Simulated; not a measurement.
**ScGe+ (quintet): inputs that go wrong at distance Sc1–Ge2 = 2.037 Å**

2 inputs are run for ScGe+ (quintet) as typed; the log has to tell whether the result can be used and what must change.

Computed with an electronic-structure code, Gaussian basis. Level: the settings change from run to run.

55 further runs of the same task are left out: 27 for a known fault of the program, 22 that didn't finish, 6 set aside as unsound or not needed. Runs told in other sessions of the task aren't counted.

**1. What is computed**

The geometry derives from a PBE0/def2-TZVP stationary point (not a proven minimum). One bond is set to the value named and the two fragments are kept rigid. No spin-orbit coupling is included. The filled d shell of Ge may be among the frozen orbitals whatever the setting's name suggests.

2 atoms, charge 1, spin multiplicity 5.

Atoms are counted from 1 here; the program's logs count them from 0.

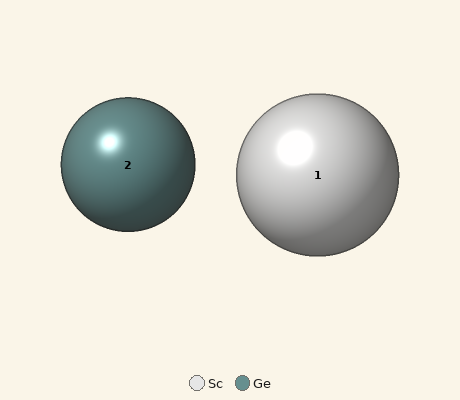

The structure; scandium white, germanium teal; atoms are numbered from 1 in the order of the file.

**2. Try 1**

The input, in.yaml:

```yaml
crystal:
  periodic: [false, false, false]
  atoms:
    - {symbol: Sc, position_ang: [0.000000, 0.000000, 0.000000]}
    - {symbol: Ge, position_ang: [0.000000, 0.000000, 2.037000]}
basis:
  gaussian: {orbitals: def2-SVP}
total_charge: 1
magnetization: {spin_polarized: false, initial_magnetization: 4}
correlation: {method: fic_mrcisd_q, electrons: outside_noble_gas, active_space: {window: {electrons: 6, orbitals: 6}, places: [1, 2]}}
```

Launch:

```
$ dft run in.yaml --threads 1 --pin off --events-out ev --progress --plain --max-ram 2393MiB
```

Standard output:

```text
Error: invalid value for `correlation.active_space`: name one of window, places and ras
```

Wall time 0.03 s (1 thread of Intel Xeon at 2.60GHz, shared host).

Diagnosis: The run was refused. The active space is defined twice. Cure: keep one definition.

**3. Try 2**

The input, in.yaml:

```yaml
crystal:
  periodic: [false, false, false]
  atoms:
    - {symbol: Sc, position_ang: [0.000000, 0.000000, 0.000000]}
    - {symbol: Ge, position_ang: [0.000000, 0.000000, 2.037000]}
basis:
  gaussian: {orbitals: STO-3G}
total_charge: 1
correlation: {method: fic_mrcisd_q, electrons: outside_noble_gas, active_space: {window: {electrons: 6, orbitals: 6}}}
accuracy: high
magnetization: {spin_polarized: true, initial_magnetization: 4}
```

The command is unchanged.

Standard output:

```text
Error: invalid value for `correlation.active_space`: it starts from restricted Hartree–Fock orbitals; set hamiltonian.xc: hf without magnetization.spin_polarized
```

Run time: 0.03 s. Hardware: 1 thread of Intel Xeon at 2.60GHz, shared host.

Diagnosis: The run was refused. An active space is asked on unrestricted orbitals. Fix: drop spin_polarized: true.

**4. Summary**

| try | level | ended | cause | time |
| --- | --- | --- | --- | --- |
| 1 | MRCISD+Q(6,6)/def2-SVP | refused | the active space is defined twice | 0.03 s |
| 2 | MRCISD+Q(6,6)/STO-3G | refused | an active space is asked on unrestricted orbitals | 0.03 s |

2 refused.
